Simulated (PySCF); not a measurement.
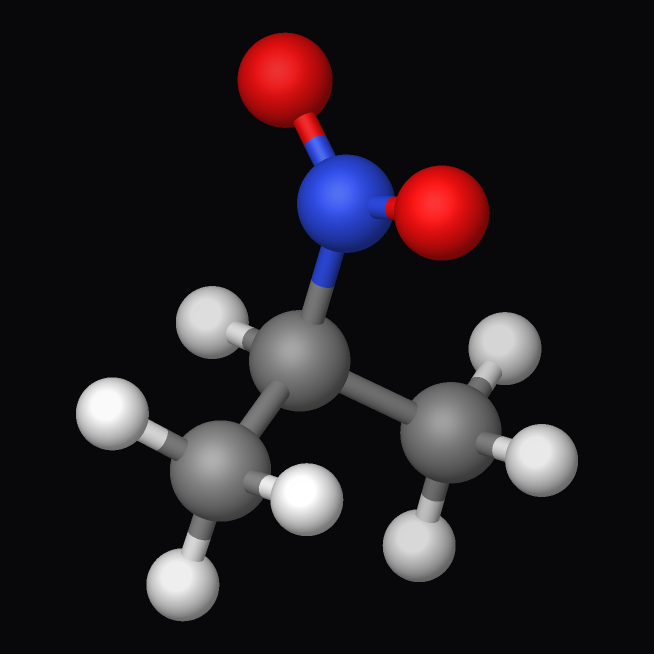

Rendered structure (ball-and-stick style). Every bond is drawn as one stick, whatever its order. Colours: carbon grey, nitrogen blue, oxygen red, hydrogen white.

Computed geometry: PBE0-D3(BJ)/def2-SVP optimisation. No frequency run is at hand to confirm it as a minimum.

Question: Count the atoms of each element.

Answer: C₃H₇NO₂, 13 atoms: 3 carbon, 7 hydrogen, 1 nitrogen and 2 oxygen.

Question: Count the bonded pairs by element.

Answer: 7 C–H, 2 C–C, 2 N–O, 1 C–N.

Question: What is its SMILES?

Answer: CC(C)[N+](=O)[O-]

The parts below concern this one geometry. Atoms keep their numbers from picture to picture.

Shape

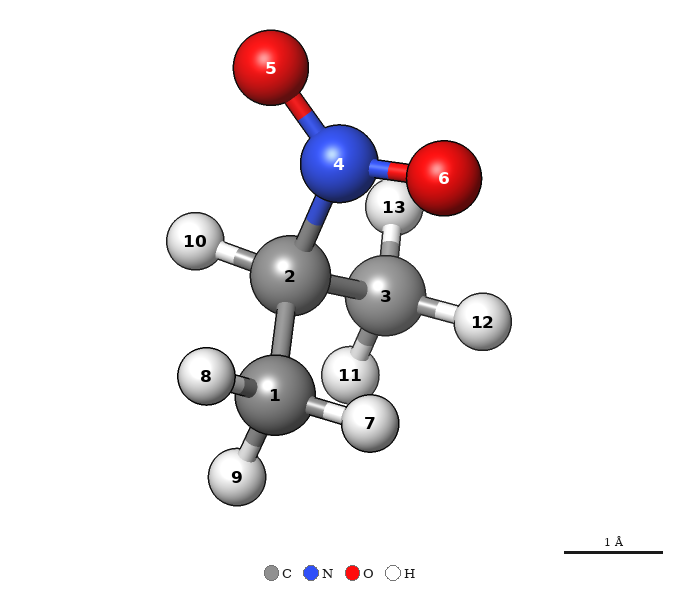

Atoms carry their numbers in the input. No frequency run is at hand to confirm it as a minimum.

Question: How are the neighbours of atom 2 arranged?

Answer: C2 has 4 neighbours (C1 at 1.52, C3 at 1.52, N4 at 1.51, H10 at 1.10 Å); the arrangement is tetrahedral.

Question: How are the neighbours of atom 1 arranged?

Answer: C1 has 4 neighbours (C2 at 1.52, H7 at 1.10, H8 at 1.10, H9 at 1.10 Å); the arrangement is tetrahedral.

Question: Describe the coordination of atom 4.

Answer: N4 has 3 neighbours (C2 at 1.51, O5 at 1.21, O6 at 1.21 Å); the arrangement is trigonal planar.

Question: What is the dihedral angle C1–C2–N4–O6?

Answer: 61° in size, that is gauche.

Levels of theory compared

No frequency run is at hand to confirm it as a minimum. Program: PySCF 2.14.0.

Compare dipole (D) at these levels: PBE0/IGLO-III; PBE0/aug-cc-pVDZ; PBE0/cc-pVDZ; PBE0/cc-pVTZ; PBE0/pcSseg-0; PBE0/pcSseg-2.

```tsv
level	dipole (D)
PBE0/IGLO-III	3.79
PBE0/aug-cc-pVDZ	3.81
PBE0/cc-pVDZ	3.57
PBE0/cc-pVTZ	3.65
PBE0/pcSseg-0	4.01
PBE0/pcSseg-2	3.85
```

NMR shielding

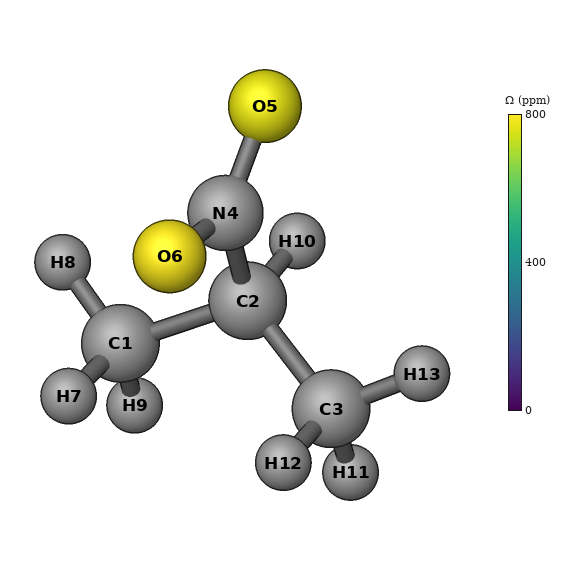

The O atoms are coloured by the span of their shielding tensor. No frequency run is at hand to confirm it as a minimum. Method: GIAO PBE0/aug-cc-pVDZ NMR shielding, non-relativistic, gas phase (PySCF 2.14.0). Principal shieldings σ11 ≤ σ22 ≤ σ33, span Ω = σ33 − σ11, skew κ = 3(σiso − σ22)/Ω.

Give the shielding tensors of the O atoms.

```json
{"atom": "O5", "σ11": "−629.3", "σ22": "−356.7", "σ33": "140.0", "σiso": "−282.0", "Ω": "769.2", "κ": "0.29"}
{"atom": "O6", "σ11": "−579.1", "σ22": "−372.0", "σ33": "214.2", "σiso": "−245.6", "Ω": "793.3", "κ": "0.48"}
```

Shieldings and span in ppm.

Charges

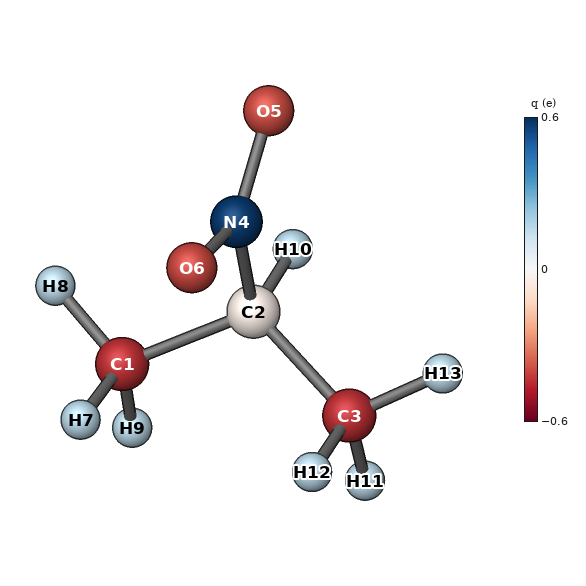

Atoms are coloured by their IAO charges. No frequency run is at hand to confirm it as a minimum. Level of theory: PBE0/IGLO-III, gas phase (PySCF 2.14.0).

Give the IAO charges atom by atom.

```json
{"atom": "C1", "value (e)": "−0.43"}
{"atom": "C2", "value (e)": "−0.04"}
{"atom": "C3", "value (e)": "−0.43"}
{"atom": "N4", "value (e)": "0.58"}
{"atom": "O5", "value (e)": "−0.39"}
{"atom": "O6", "value (e)": "−0.40"}
{"atom": "H7", "value (e)": "0.16"}
{"atom": "H8", "value (e)": "0.16"}
{"atom": "H9", "value (e)": "0.16"}
{"atom": "H10", "value (e)": "0.17"}
{"atom": "H11", "value (e)": "0.16"}
{"atom": "H12", "value (e)": "0.16"}
{"atom": "H13", "value (e)": "0.16"}
```

Wall-clock times with 13 atoms in the input: PBE0/pcSseg-0 NMR shielding, 4.9 s; PBE0/cc-pVDZ NMR shielding, 9.4 s; PBE0/aug-cc-pVDZ NMR shielding, 19 s; PBE0-D3(BJ)/def2-SVP geometry optimisation, 23 s; PBE0/cc-pVTZ NMR shielding, 31 s; PBE0/IGLO-III NMR shielding, 31 s; PBE0/pcSseg-2 NMR shielding, 41 s. They ran on one thread of Arm Neoverse V1. The times give a sense of scale, and aren't a controlled comparison. The hosts were shared with other jobs, which can slow a run.
